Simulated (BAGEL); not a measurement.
**C3H6S ((methylthio)ethene): B3LYP/6-31G(d) (density fitting with qzvpp-jkfit, spherical functions)**

Aim: the energy change on altering one bond length of C3H6S ((methylthio)ethene) at B3LYP/6-31G* (density fitting with qzvpp-jkfit, spherical functions), from 2 runs. 

The calculation is run with BAGEL 1.2.2.

2 further runs of the same task are left out: 2 set aside as unsound or not needed.

### Step 1. Starting point

The species is C3H6S (10 atoms), meant as a singlet with charge 0. SMILES: `C=CSC`. The coordinates come from a PBE0-D4/def2-TZVP relaxation. This is one conformer, not always the lowest.

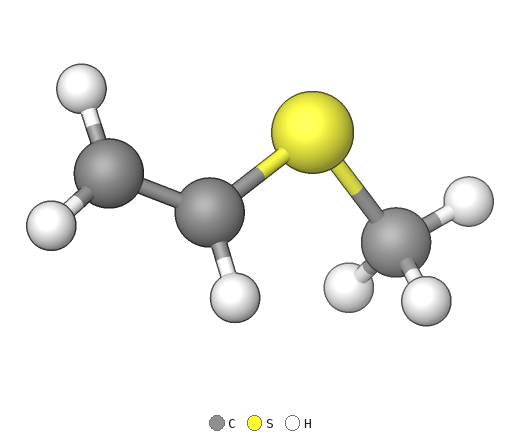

Viewed from a chosen angle; carbon grey, sulfur yellow, hydrogen white.

### Step 2. The energy at B3LYP/6-31G(d) (density fitting with qzvpp-jkfit, spherical functions)

File input.json:

```json
{ "bagel" : [

{
  "title" : "molecule",
  "basis" : "6-31gs.json",
  "df_basis" : "qzvpp-jkfit",
  "angstrom" : true,
  "geometry" : [
    { "atom" : "C", "xyz" : [      -0.656500,       1.908400,      -0.637400 ] },
    { "atom" : "C", "xyz" : [      -0.509800,       0.669100,      -0.182300 ] },
    { "atom" : "S", "xyz" : [       0.790800,       0.154500,       0.857600 ] },
    { "atom" : "C", "xyz" : [       0.782200,      -1.615100,       0.538900 ] },
    { "atom" : "H", "xyz" : [      -1.531000,       2.179900,      -1.215600 ] },
    { "atom" : "H", "xyz" : [       0.073900,       2.684200,      -0.437900 ] },
    { "atom" : "H", "xyz" : [      -1.252100,      -0.094500,      -0.401500 ] },
    { "atom" : "H", "xyz" : [       1.073700,      -1.835800,      -0.488100 ] },
    { "atom" : "H", "xyz" : [       1.510500,      -2.058900,       1.217900 ] },
    { "atom" : "H", "xyz" : [      -0.198600,      -2.043300,       0.751300 ] }
  ]
},

{
  "title" : "ks",
  "xc_func" : "b3lyp"
},

{
  "title" : "print",
  "file" : "orbitals.molden",
  "orbitals" : true
}

]}
```

The basis set 6-31G* is read from a file made from the Basis Set Exchange's data (not shown).

On the command line:

```console
$ BAGEL_NUM_THREADS=1 BAGEL input.json > input.out
```

Output:

```text
* using 1 threads per process

  ===============================================================
  ===============================================================

  *** Geometry ***

  { "atom" : "C", "xyz" : [     -1.240605,      3.606353,     -1.204511 ] },
  { "atom" : "C", "xyz" : [     -0.963382,      1.264416,     -0.344497 ] },
  { "atom" : "S", "xyz" : [      1.494395,      0.291963,      1.620629 ] },
  { "atom" : "C", "xyz" : [      1.478144,     -3.052097,      1.018373 ] },
  { "atom" : "H", "xyz" : [     -2.893171,      4.119414,     -2.297151 ] },
  { "atom" : "H", "xyz" : [      0.139651,      5.072403,     -0.827511 ] },
  { "atom" : "H", "xyz" : [     -2.366126,     -0.178579,     -0.758725 ] },
  { "atom" : "H", "xyz" : [      2.028999,     -3.469159,     -0.922375 ] },
  { "atom" : "H", "xyz" : [      2.854431,     -3.890757,      2.301497 ] },
  { "atom" : "H", "xyz" : [     -0.375300,     -3.861277,      1.419751 ] },

  Number of auxiliary basis functions:      461

  Since a DF basis is specified, we compute 2- and 3-index integrals:
    o Being stored without compression. Storage requirement is 0.019 GB

  Number of basis functions:       72
  Number of electrons      :       40

    * METHOD: MOLECULE                             0.18

  *** Kohn-Sham DFT ***

    * Removing 18138 points whose weight is below 1.00e-10
    * Grid points: 130922

  === Nuclear Repulsion ===
   154.0042642880

       - DIIS with orbital gradients will be used.

  === KS iteration (b3lyp / 6-31gs.json) ===
      0       -459.80847673          0.13623610           0.32
      1       -378.63768756          0.19369091           0.31
      2       -455.79014283          0.15711369           0.31
      3       -503.81077957          0.13424660           0.31
      4       -515.33872762          0.04312187           0.30
      5       -515.06752053          0.03801451           0.31
      6       -516.02727112          0.00902888           0.30
      7       -516.03660005          0.00994033           0.31
      8       -516.08505697          0.00125419           0.30
      9       -516.08558677          0.00061934           0.30
     10       -516.08571513          0.00033499           0.30
     11       -516.08575963          0.00009290           0.30
     12       -516.08576262          0.00002371           0.31
     13       -516.08576300          0.00000641           0.30
     14       -516.08576302          0.00000158           0.30
     15       -516.08576302          0.00000038           0.30
     16       -516.08576302          0.00000015           0.30
     17       -516.08576302          0.00000014           0.30
     18       -516.08576302          0.00000002           0.30
     19       -516.08576302          0.00000001           0.30
    * SCF iteration converged.

    * Permanent dipole moment:
           (    0.224116,     0.536092,     0.253403) a.u.

    * METHOD: KS                                   6.67

    * METHOD: PRINT                                0.01

  ===============================================================
```

Run time: 7.2 s. Hardware: 1 thread of Arm Neoverse V2, shared host; peak memory 0.45 GiB.

### Step 3. The distorted shape

File dft.json:

```json
{ "bagel": [

{
  "title": "molecule",
  "basis": "6-31gs.json",
  "df_basis": "qzvpp-jkfit",
  "angstrom": true,
  "geometry": [
    { "atom": "C", "xyz": [       0.520498,       2.422257,      -0.892288 ] },
    { "atom": "C", "xyz": [       0.667198,       1.182957,      -0.437188 ] },
    { "atom": "S", "xyz": [       1.967798,       0.668357,       0.602712 ] },
    { "atom": "C", "xyz": [       1.959198,      -1.101243,       0.284012 ] },
    { "atom": "H", "xyz": [      -0.354002,       2.693757,      -1.470488 ] },
    { "atom": "H", "xyz": [       1.250898,       3.198057,      -0.692788 ] },
    { "atom": "H", "xyz": [      -0.075102,       0.419357,      -0.656388 ] },
    { "atom": "H", "xyz": [       2.250698,      -1.321943,      -0.742988 ] },
    { "atom": "H", "xyz": [       2.687498,      -1.545043,       0.963012 ] },
    { "atom": "H", "xyz": [      -0.198600,      -2.043300,       0.751300 ] }
  ]
},

{ "title": "ks", "xc_func": "b3lyp" },

{ "title": "print", "file": "orbitals.molden", "orbitals": true }

]}
```

The basis set 6-31G* is read from a file made from the Basis Set Exchange's data (not shown).

On the command line:

```console
$ BAGEL_NUM_THREADS=1 BAGEL dft.json > dft.out
```

Output:

```text
* using 1 threads per process

  ===============================================================
  ===============================================================

  *** Geometry ***

  { "atom" : "C", "xyz" : [      0.983599,      4.577402,     -1.686180 ] },
  { "atom" : "C", "xyz" : [      1.260821,      2.235465,     -0.826166 ] },
  { "atom" : "S", "xyz" : [      3.718599,      1.263012,      1.138961 ] },
  { "atom" : "C", "xyz" : [      3.702348,     -2.081048,      0.536705 ] },
  { "atom" : "H", "xyz" : [     -0.668967,      5.090463,     -2.778820 ] },
  { "atom" : "H", "xyz" : [      2.363855,      6.043452,     -1.309180 ] },
  { "atom" : "H", "xyz" : [     -0.141922,      0.792470,     -1.240394 ] },
  { "atom" : "H", "xyz" : [      4.253203,     -2.498110,     -1.404044 ] },
  { "atom" : "H", "xyz" : [      5.078635,     -2.919708,      1.819829 ] },
  { "atom" : "H", "xyz" : [     -0.375300,     -3.861277,      1.419751 ] },

  Number of auxiliary basis functions:      461

  Since a DF basis is specified, we compute 2- and 3-index integrals:
    o Being stored without compression. Storage requirement is 0.019 GB

  Number of basis functions:       72
  Number of electrons      :       40

    * METHOD: MOLECULE                             0.18

  *** Kohn-Sham DFT ***

    * Removing 16990 points whose weight is below 1.00e-10
    * Grid points: 132070

  === Nuclear Repulsion ===
   150.7625793832

       - DIIS with orbital gradients will be used.

  === KS iteration (b3lyp / 6-31gs.json) ===
      0       -459.22268580          0.14811803           0.33
      1       -395.67746031          0.21032607           0.30
      2       -456.93414382          0.14737315           0.30
      3       -504.19925690          0.10970707           0.30
      4       -507.76297156          0.10296044           0.30
      5       -506.75139223          0.11458812           0.31
      6       -506.31640525          0.10917226           0.31
      7       -512.70349440          0.06832852           0.31
      8       -506.58320417          0.14978670           0.30
      9       -515.00332756          0.03774987           0.30
     10       -515.71202071          0.01791222           0.30
     11       -515.64663697          0.01729351           0.30
     12       -515.90841044          0.00485934           0.30
     13       -515.92002365          0.00144274           0.30
     14       -515.91974177          0.00129024           0.30
     15       -515.92062395          0.00077938           0.31
     16       -515.92072251          0.00057984           0.30
     17       -515.92097560          0.00015520           0.31
     18       -515.92098735          0.00005324           0.30
     19       -515.92098970          0.00000785           0.30
     20       -515.92098967          0.00000978           0.31
     21       -515.92098974          0.00000059           0.30
     22       -515.92098974          0.00000108           0.30
     23       -515.92098974          0.00000031           0.31
     24       -515.92098974          0.00000009           0.31
     25       -515.92098974          0.00000006           0.31
     26       -515.92098974          0.00000002           0.31
     27       -515.92098974          0.00000001           0.31
    * SCF iteration converged.

    * Permanent dipole moment:
           (   -0.380379,    -0.351455,     0.446496) a.u.

    * METHOD: KS                                   9.13

    * METHOD: PRINT                                0.01

  ===============================================================
```

Run time: 9.6 s. Hardware: 1 thread of Arm Neoverse V2, shared host; peak memory 0.45 GiB.

### Step 4. What came out

At B3LYP/6-31G* (density fitting with qzvpp-jkfit, spherical functions):

```
                                                          quantity          value
                                         first shape: total energy  -516.08576 Eh
                                        first shape: dipole moment         1.61 D
                                          first shape: HOMO energy       -5.71 eV
                                          first shape: LUMO energy        0.35 eV
                                        first shape: HOMO–LUMO gap        6.06 eV
                                     distorted shape: total energy  -515.92099 Eh
                                    distorted shape: dipole moment         1.74 D
                                      distorted shape: HOMO energy       -5.94 eV
                                      distorted shape: LUMO energy       -2.98 eV
                                    distorted shape: HOMO–LUMO gap        2.96 eV
energy change with the C4–H10 bond stretched from 1.091 to 2.400 Å       4.484 eV
```

One bond (distorted shape) is far stretched, which a spin-restricted single reference describes badly; a broken-symmetry solution may lie lower. With the C4–H10 bond stretched from 1.091 to 2.400 Å the energy rises by 4.48 eV (433 kJ/mol). The first shape isn't relaxed at this level, so the change isn't measured from a minimum. A restricted reference can't describe the breaking bond well at this length.
